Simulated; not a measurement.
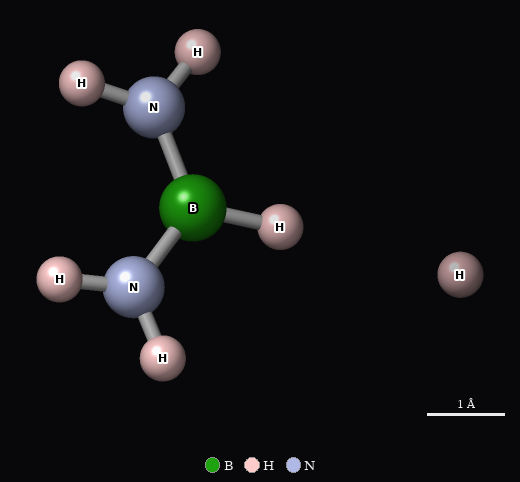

**Figure 1.** The structure as given in the input (ball-and-stick view, seen at a tilt). Bond lengths as drawn: B–H 1.21 Å, B–N 1.42 Å and H–N 1.01 to 1.02 Å.

**BN$_{2}$H$_{6}$: nudged elastic band**

System: BN$_{2}$H$_{6}$, multiplicity 2.
Method: UKS PBE/6-31G*.

It belongs to a series of runs on one base structure; here: band between the two ends.

## Log
```
Engine: dft, aarch64-unknown-linux-gnu
Functional definition: PBE
  parameter kappa = 0.804
  parameter beta = 0.06672455060314922
  exchange = pbe_x(kappa = kappa, mu = beta*pi^2/3)
  correlation = pbe_c(beta = beta)
777 factors; their error is unknown
mean field evaluation 1: about -3737.1613 eV, gradient 5.3e1 eV
mean field evaluation 2: about -3718.6427 eV, gradient 8.1e1 eV
mean field evaluation 4: about -3748.1780 eV, gradient 3.0e0 eV
mean field evaluation 8: about -3748.1881 eV, gradient 2.4e-2 eV
mean field -3748.18808750 eV, -137.7433716025 hartree, gradient 2.8e-5 eV, S^2 0.750003; 0 other end points of the search recorded, 0 dependent functions left out
the calculation of the forces begins
reference -3748.18812090 eV, -137.7433728298 hartree; 13, 12 occupied and 44, 45 virtual orbitals, 777 factors
777 factors; their error is unknown
mean field evaluation 16: about -3736.9897 eV, gradient 5.3e1 eV
mean field evaluation 32: about -3748.0441 eV, gradient 4.8e-6 eV
mean field -3748.04411561 eV, -137.7380807332 hartree, gradient 4.9e-6 eV, S^2 0.752912; 0 other end points of the search recorded, 0 dependent functions left out
[... from here on the field's lines of each further geometry are left out, up to the last ...]
NEB iter   1: max|band force component| = 1.251e1 eV/Å  barrier→ = 2.5181 eV  barrier← = 2.3741 eV  Δτ_max = 0.2000 Å  (271 SCF iters)
NEB iter   2: max|band force component| = 2.544e0 eV/Å  barrier→ = 1.5319 eV  barrier← = 1.3879 eV  Δτ_max = 0.2000 Å  (235 SCF iters)
NEB iter   3: max|band force component| = 8.491e-1 eV/Å  barrier→ = 1.1107 eV  barrier← = 0.9667 eV  Δτ_max = 0.1966 Å  (217 SCF iters)
NEB iter   4: max|band force component| = 6.821e-1 eV/Å  barrier→ = 0.8341 eV  barrier← = 0.6901 eV  Δτ_max = 0.1951 Å  (214 SCF iters)
NEB iter   5: max|band force component| = 6.040e-1 eV/Å  barrier→ = 0.6416 eV  barrier← = 0.4976 eV  Δτ_max = 0.1915 Å  (210 SCF iters)
NEB iter   6: max|band force component| = 4.165e-1 eV/Å  barrier→ = 0.5229 eV  barrier← = 0.3789 eV  CI = image 4  Δτ_max = 0.1942 Å  (216 SCF iters)
NEB iter   7: max|band force component| = 4.720e-1 eV/Å  barrier→ = 0.5298 eV  barrier← = 0.3858 eV  CI = image 4  Δτ_max = 0.0998 Å  (221 SCF iters)
NEB iter   8: max|band force component| = 4.196e-1 eV/Å  barrier→ = 0.4647 eV  barrier← = 0.3207 eV  CI = image 4  Δτ_max = 0.0997 Å  (211 SCF iters)
NEB iter   9: max|band force component| = 4.011e-1 eV/Å  barrier→ = 0.4172 eV  barrier← = 0.2732 eV  CI = image 4  Δτ_max = 0.1975 Å  (210 SCF iters)
NEB iter  10: max|band force component| = 4.100e-1 eV/Å  barrier→ = 0.3626 eV  barrier← = 0.2186 eV  CI = image 4  Δτ_max = 0.1977 Å  (207 SCF iters)
NEB iter  11: max|band force component| = 4.477e-1 eV/Å  barrier→ = 0.2922 eV  barrier← = 0.1483 eV  CI = image 4  Δτ_max = 0.0999 Å  (205 SCF iters)
NEB iter  12: max|band force component| = 3.231e-1 eV/Å  barrier→ = 0.2889 eV  barrier← = 0.1449 eV  CI = image 4  Δτ_max = 0.0999 Å  (206 SCF iters)
NEB iter  13: max|band force component| = 2.642e-1 eV/Å  barrier→ = 0.2820 eV  barrier← = 0.1380 eV  CI = image 4  Δτ_max = 0.1011 Å  (203 SCF iters)
NEB iter  14: max|band force component| = 2.042e-1 eV/Å  barrier→ = 0.2825 eV  barrier← = 0.1385 eV  CI = image 4  Δτ_max = 0.0439 Å  (205 SCF iters)
NEB iter  15: max|band force component| = 1.246e-1 eV/Å  barrier→ = 0.2801 eV  barrier← = 0.1361 eV  CI = image 4  Δτ_max = 0.0644 Å  (206 SCF iters)
NEB iter  16: max|band force component| = 6.297e-2 eV/Å  barrier→ = 0.2787 eV  barrier← = 0.1348 eV  CI = image 4  Δτ_max = 0.0614 Å  (202 SCF iters)
NEB iter  17: max|band force component| = 4.440e-2 eV/Å  barrier→ = 0.2785 eV  barrier← = 0.1345 eV  CI = image 4  Δτ_max = 0.0535 Å  (201 SCF iters)
the calculation of the forces begins
reference -3748.03736935 eV, -137.7378328126 hartree; 13, 12 occupied and 44, 45 virtual orbitals, 777 factors
777 factors; their error is unknown
mean field evaluation 1120: about -3747.9097 eV, gradient 6.4e-3 eV
mean field -3747.90970208 eV, -137.7331411269 hartree, gradient 1.7e-5 eV, S^2 0.755723; 1 other end points of the search recorded, 0 dependent functions left out
the calculation of the forces begins
reference -3747.90972878 eV, -137.7331421081 hartree; 13, 12 occupied and 44, 45 virtual orbitals, 777 factors
NEB iter  18: max|band force component| = 2.654e-2 eV/Å  barrier→ = 0.2784 eV  barrier← = 0.1344 eV  CI = image 4  Δτ_max = 0.0000 Å  (383 SCF iters)
```

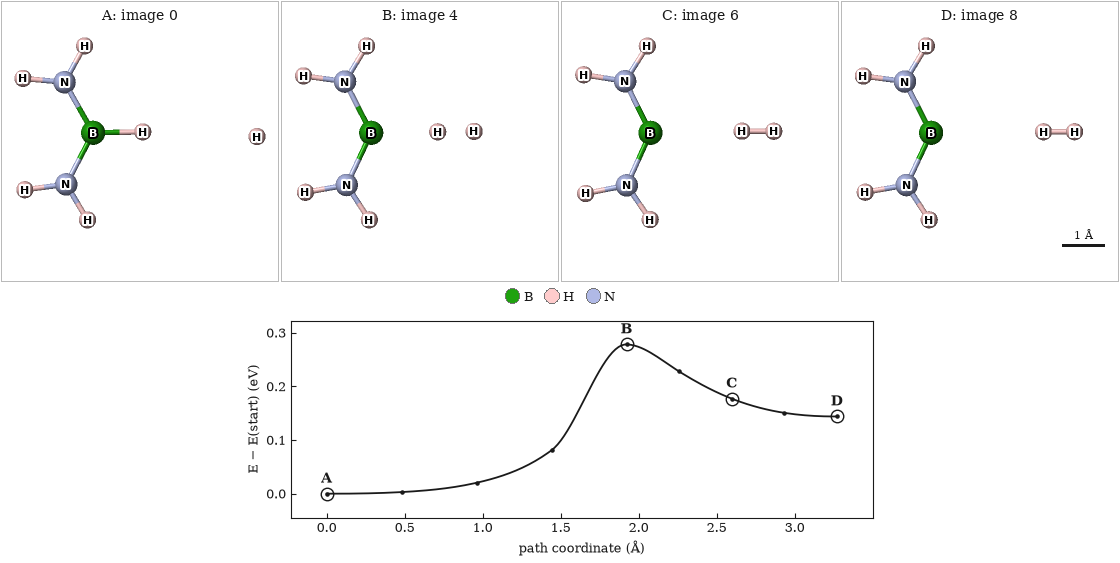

**Figure 2.** Images of the last band (counted from 0; ball-and-stick, seen on its broad side) above the energy along the path; the line is a cubic interpolation that uses the forces. The highest image is number 4, 0.278 eV above the start and 0.134 eV above the end (the climbing image); the end lies 0.144 eV above the start. The path is 3.27 Å long. The band converged in 18 iterations.

```
Total energy: -3747.90972878 eV, -137.7331421081 hartree
Atom 0 at     0.002490    -0.011352    -0.150941 Å, force     0.001477     0.003108    -0.014959 eV/Å
Atom 1 at    -0.002457    -0.461523     1.406465 Å, force     0.003447    -0.002945     0.008998 eV/Å
Atom 2 at     1.266884     0.085541    -0.768233 Å, force    -0.009373    -0.000276     0.019165 eV/Å
Atom 3 at     2.126586    -0.098847    -0.260624 Å, force     0.000300    -0.001805    -0.002229 eV/Å
Atom 4 at     1.424763     0.356569    -1.740778 Å, force    -0.001298     0.000336    -0.002617 eV/Å
Atom 5 at    -1.263769     0.226466    -0.723832 Å, force     0.000858    -0.001992    -0.013853 eV/Å
Atom 6 at    -2.123687     0.117564    -0.195191 Å, force     0.006801    -0.000684     0.007339 eV/Å
Atom 7 at    -1.422469     0.498618    -1.696091 Å, force    -0.001665     0.001829     0.002859 eV/Å
Atom 8 at    -0.008341    -0.713036     2.259223 Å, force    -0.000547     0.002430    -0.004703 eV/Å
Dipole moment:     0.000245     0.142235    -0.504772 e Å
this run last wrote the band of iteration 18 to [file]
```

## The last band as extended XYZ (Å, eV, eV/Å)
```
9
Properties=species:S:1:pos:R:3:forces:R:3 image=0 energy=-3748.18809
B     0.0242   -0.1023   -0.2618    0.0005   0.0091  -0.0051
H     0.0439   -0.5060    0.8783    0.0001  -0.0011   0.0034
N     1.2626    0.0798   -0.9365    0.0005  -0.0026   0.0007
H     2.1504   -0.1180   -0.4878   -0.0030  -0.0013   0.0000
H     1.3589    0.4144   -1.8925   -0.0007   0.0003   0.0005
N    -1.2360    0.1694   -0.8616   -0.0015  -0.0038   0.0017
H    -2.1075    0.0320   -0.3611    0.0038  -0.0010  -0.0004
H    -1.3652    0.5100   -1.8115    0.0004   0.0010  -0.0007
H    -0.1313   -0.4793    3.8645    0.0000  -0.0005  -0.0002
9
Properties=species:S:1:pos:R:3:forces:R:3 image=1 energy=-3748.18509
B     0.0179   -0.0462   -0.2049    0.0024   0.0043  -0.0016
H     0.0336   -0.3423    0.9684    0.0001  -0.0021  -0.0108
N     1.2592    0.0671   -0.8885    0.0001   0.0015   0.0034
H     2.1431   -0.0898   -0.4164    0.0038   0.0007  -0.0054
H     1.3629    0.3163   -1.8692   -0.0010  -0.0018  -0.0034
N    -1.2414    0.1704   -0.8282   -0.0063  -0.0003   0.0127
H    -2.1105    0.0867   -0.3120   -0.0042   0.0011  -0.0081
H    -1.3734    0.4284   -1.8032    0.0059  -0.0012  -0.0038
H    -0.0916   -0.5905    3.4839   -0.0008  -0.0022   0.0170
9
Properties=species:S:1:pos:R:3:forces:R:3 image=2 energy=-3748.16772
B     0.0038   -0.0043   -0.1531   -0.0005   0.0021  -0.0025
H     0.0043   -0.2390    1.0355    0.0010   0.0017  -0.0098
N     1.2557    0.0555   -0.8225    0.0009   0.0006  -0.0058
H     2.1286   -0.0947   -0.3279   -0.0016   0.0038  -0.0120
H     1.3798    0.2451   -1.8141   -0.0033   0.0008  -0.0092
N    -1.2491    0.1951   -0.7932   -0.0003  -0.0001  -0.0031
H    -2.1212    0.1429   -0.2777    0.0017   0.0026  -0.0134
H    -1.3748    0.3953   -1.7825    0.0029   0.0028  -0.0102
H    -0.0271   -0.6959    3.0655   -0.0009  -0.0143   0.0658
9
Properties=species:S:1:pos:R:3:forces:R:3 image=3 energy=-3748.10703
B     0.0016   -0.0208   -0.1115   -0.0009  -0.0049   0.0187
H     0.0006   -0.3273    1.0842    0.0018   0.0463  -0.1733
N     1.2576    0.0696   -0.7663    0.0044   0.0034  -0.0037
H     2.1266   -0.1015   -0.2712   -0.0055  -0.0019   0.0012
H     1.3940    0.3163   -1.7442   -0.0255   0.0012   0.0013
N    -1.2541    0.2145   -0.7299    0.0128  -0.0049  -0.0052
H    -2.1234    0.1246   -0.2144    0.0010   0.0021  -0.0044
H    -1.3879    0.4618   -1.7080    0.0129   0.0018   0.0021
H    -0.0150   -0.7373    2.5912   -0.0011  -0.0430   0.1633
9
Properties=species:S:1:pos:R:3:forces:R:3 image=4 energy=-3747.90970
B     0.0025   -0.0114   -0.1509    0.0015   0.0031  -0.0150
H    -0.0025   -0.4615    1.4065    0.0034  -0.0029   0.0090
N     1.2669    0.0855   -0.7682   -0.0094  -0.0003   0.0192
H     2.1266   -0.0988   -0.2606    0.0003  -0.0018  -0.0022
H     1.4248    0.3566   -1.7408   -0.0013   0.0003  -0.0026
N    -1.2638    0.2265   -0.7238    0.0009  -0.0020  -0.0139
H    -2.1237    0.1176   -0.1952    0.0068  -0.0007   0.0073
H    -1.4225    0.4986   -1.6961   -0.0017   0.0018   0.0029
H    -0.0083   -0.7130    2.2592   -0.0005   0.0024  -0.0047
9
Properties=species:S:1:pos:R:3:forces:R:3 image=5 energy=-3747.96022
B     0.0033    0.0137   -0.2309   -0.0003   0.0111  -0.0411
H     0.0009   -0.4615    1.6640    0.0019  -0.0335   0.1320
N     1.2729    0.0748   -0.8357   -0.0038   0.0105  -0.0276
H     2.1225   -0.0989   -0.3076    0.0000   0.0049  -0.0222
H     1.4474    0.3024   -1.8170    0.0168   0.0060  -0.0350
N    -1.2724    0.2273   -0.7861    0.0080   0.0049  -0.0359
H    -2.1170    0.1401   -0.2294    0.0010   0.0073  -0.0218
H    -1.4557    0.4623   -1.7640   -0.0221   0.0096  -0.0316
H    -0.0021   -0.6601    2.4368   -0.0015  -0.0209   0.0833
9
Properties=species:S:1:pos:R:3:forces:R:3 image=6 energy=-3748.01086
B     0.0020    0.0252   -0.2877    0.0026   0.0023   0.0042
H     0.0094   -0.4561    1.8927   -0.0140  -0.0166   0.0895
N     1.2726    0.0766   -0.8928    0.0263   0.0075  -0.0418
H     2.1235   -0.0798   -0.3611   -0.0180   0.0042  -0.0186
H     1.4482    0.2736   -1.8812   -0.0052   0.0026  -0.0131
N    -1.2735    0.2162   -0.8533   -0.0106   0.0045  -0.0362
H    -2.1196    0.1455   -0.2966    0.0099   0.0034  -0.0184
H    -1.4568    0.4216   -1.8386    0.0002   0.0048  -0.0142
H    -0.0058   -0.6229    2.6485    0.0089  -0.0128   0.0485
9
Properties=species:S:1:pos:R:3:forces:R:3 image=7 energy=-3748.03734
B     0.0055    0.0356   -0.3331    0.0011   0.0006  -0.0036
H    -0.0021   -0.4710    2.1084   -0.0005  -0.0060   0.0325
N     1.2719    0.0920   -0.9499   -0.0014   0.0022  -0.0095
H     2.1301   -0.0484   -0.4268   -0.0003   0.0014  -0.0069
H     1.4322    0.2736   -1.9438   -0.0027   0.0019  -0.0090
N    -1.2681    0.2071   -0.9125   -0.0009   0.0014  -0.0139
H    -2.1201    0.1406   -0.3653    0.0014   0.0016  -0.0056
H    -1.4405    0.3992   -1.9025    0.0032   0.0021  -0.0073
H    -0.0089   -0.6288    2.8555    0.0001  -0.0051   0.0232
9
Properties=species:S:1:pos:R:3:forces:R:3 image=8 energy=-3748.04412
B     0.0083    0.0119   -0.3859   -0.0002   0.0035  -0.0155
H    -0.0101   -0.5007    2.3122   -0.0005  -0.0064   0.0168
N     1.2716    0.1012   -1.0074    0.0027   0.0050  -0.0111
H     2.1357   -0.0493   -0.4970   -0.0025   0.0024  -0.0093
H     1.4206    0.3278   -1.9946   -0.0021  -0.0084   0.0289
N    -1.2623    0.1990   -0.9695   -0.0029   0.0052  -0.0120
H    -2.1198    0.1145   -0.4335    0.0024   0.0023  -0.0090
H    -1.4228    0.4372   -1.9522    0.0024  -0.0086   0.0289
H    -0.0212   -0.6416    3.0579    0.0005   0.0051  -0.0176
```

The run was set up as follows.

## Input
```yaml
crystal:
  periodic: [false, false, false]
  atoms:
    - { symbol: B, position_ang: [0.024234, -0.102332, -0.261761] }
    - { symbol: H, position_ang: [0.043865, -0.505985, 0.878277] }
    - { symbol: "N", position_ang: [1.262573, 0.079836, -0.936535] }
    - { symbol: H, position_ang: [2.150446, -0.117962, -0.487774] }
    - { symbol: H, position_ang: [1.358887, 0.414351, -1.892487] }
    - { symbol: "N", position_ang: [-1.236029, 0.169393, -0.861645] }
    - { symbol: H, position_ang: [-2.107488, 0.031963, -0.361104] }
    - { symbol: H, position_ang: [-1.365233, 0.510039, -1.811499] }
    - { symbol: H, position_ang: [-0.131255, -0.479304, 3.864527] }
magnetization:
  spin_polarized: true
  initial_magnetization: 1
basis:
  gaussian: { orbitals: "6-31G*" }
hamiltonian:
  xc: pbe
neb:
  order_check: false
  images: 7
  f_tol: 0.03
  max_iterations: 60
  final_atoms:
    - { symbol: B, position_ang: [0.00831713, 0.01185373, -0.38590529] }
    - { symbol: H, position_ang: [-0.01007945, -0.50068909, 2.31222453] }
    - { symbol: "N", position_ang: [1.27159069, 0.10117448, -1.00735419] }
    - { symbol: H, position_ang: [2.13571383, -0.04934373, -0.49704158] }
    - { symbol: H, position_ang: [1.42056036, 0.32780738, -1.99462708] }
    - { symbol: "N", position_ang: [-1.26227577, 0.19901638, -0.96948753] }
    - { symbol: H, position_ang: [-2.11980671, 0.11454434, -0.4334873] }
    - { symbol: H, position_ang: [-1.42283272, 0.43721668, -1.95221373] }
    - { symbol: H, position_ang: [-0.02118736, -0.64158118, 3.05789118] }
  initial_path:
    images:
      - { positions_ang: [[0.024234, -0.102332, -0.261761], [0.043865, -0.505985, 0.878277], [1.262573, 0.079836, -0.936535], [2.150446, -0.117962, -0.487774], [1.358887, 0.414351, -1.892487], [-1.236029, 0.169393, -0.861645], [-2.107488, 0.031963, -0.361104], [-1.365233, 0.510039, -1.811499], [-0.131255, -0.479304, 3.864527]] }
      - { positions_ang: [[0.01855046, -0.07870165, -0.19635885], [0.03587236, -0.39497402, 1.01840583], [1.2813818, 0.05750703, -0.89876043], [2.05811593, -0.32040427, -0.63462218], [1.47126353, 0.53767047, -1.67755029], [-1.26352103, 0.14007577, -0.83716678], [-2.08885496, -0.16398796, -0.44341327], [-1.41907287, 0.60679864, -1.69845247], [-0.09373521, -0.38398502, 3.49791745]] }
      - { positions_ang: [[0.01286692, -0.0550713, -0.13095669], [0.02787971, -0.28396304, 1.15853466], [1.30019059, 0.03517807, -0.86098586], [1.96578586, -0.52284654, -0.78147037], [1.58364006, 0.66098993, -1.46261359], [-1.29101307, 0.11075855, -0.81268857], [-2.07022192, -0.35993892, -0.52572254], [-1.47291274, 0.70355828, -1.58540593], [-0.05621543, -0.28866603, 3.13130789]] }
      - { positions_ang: [[0.00718338, -0.03144095, -0.06555454], [0.01988707, -0.17295206, 1.29866349], [1.31899939, 0.0128491, -0.82321129], [1.8734558, -0.72528881, -0.92831855], [1.69601659, 0.7843094, -1.24767688], [-1.3185051, 0.08144132, -0.78821035], [-2.05158888, -0.55588988, -0.60803182], [-1.5267526, 0.80031792, -1.4723594], [-0.01869564, -0.19334705, 2.76469834]] }
      - { positions_ang: [[0.00149984, -0.0078106, -0.00015238], [0.01189442, -0.06194108, 1.43879232], [1.33780819, -0.00947987, -0.78543672], [1.78112573, -0.92773108, -1.07516674], [1.80839313, 0.90762887, -1.03274018], [-1.34599714, 0.0521241, -0.76373213], [-2.03295585, -0.75184083, -0.69034109], [-1.58059247, 0.89707755, -1.35931287], [0.01882415, -0.09802806, 2.39808878]] }
      - { positions_ang: [[0.00320416, -0.00289452, -0.09659061], [0.00640096, -0.17162808, 1.65715037], [1.32125381, 0.01818372, -0.84091609], [1.86977276, -0.70813424, -0.93063545], [1.71143493, 0.7626735, -1.2732119], [-1.32506679, 0.08884717, -0.81517098], [-2.05466856, -0.53524454, -0.62612764], [-1.54115253, 0.78211233, -1.50753808], [0.00882127, -0.23391634, 2.56303938]] }
      - { positions_ang: [[0.00490848, 0.00202157, -0.19302884], [0.00090749, -0.28131508, 1.87550842], [1.30469944, 0.04584731, -0.89639546], [1.95841978, -0.4885374, -0.78610416], [1.61447674, 0.61771813, -1.51368363], [-1.30413645, 0.12557024, -0.86660983], [-2.07638128, -0.31864825, -0.5619142], [-1.5017126, 0.66714711, -1.6557633], [-0.00118161, -0.36980462, 2.72798998]] }
      - { positions_ang: [[0.00661281, 0.00693765, -0.28946706], [-0.00458598, -0.39100209, 2.09386648], [1.28814506, 0.07351089, -0.95187482], [2.04706681, -0.26894057, -0.64157287], [1.51751855, 0.47276276, -1.75415535], [-1.28320611, 0.16229331, -0.91804868], [-2.09809399, -0.10205195, -0.49770075], [-1.46227266, 0.55218189, -1.80398851], [-0.01118448, -0.5056929, 2.89294058]] }
      - { positions_ang: [[0.00831713, 0.01185373, -0.38590529], [-0.01007945, -0.50068909, 2.31222453], [1.27159069, 0.10117448, -1.00735419], [2.13571383, -0.04934373, -0.49704158], [1.42056036, 0.32780738, -1.99462708], [-1.26227577, 0.19901638, -0.96948753], [-2.11980671, 0.11454434, -0.4334873], [-1.42283272, 0.43721668, -1.95221373], [-0.02118736, -0.64158118, 3.05789118]] }
```

Launched with:
```bash
dft run input.yaml --threads 1 --pin off --max-ram 2048MiB --backend cpu --events-out ev --progress --plain --runs-dir out
```

## Summary

- outcome: converged
- highest image above the start: 0.278 eV
- highest image above the end: 0.134 eV
- hardware: 1 thread of Arm Neoverse V2, 24 GiB of memory available, shared host
- wall time: 4.4 min
- peak memory: 0.13 GiB

## Notes

Whether the highest image is a saddle point, and of what order, was not checked.
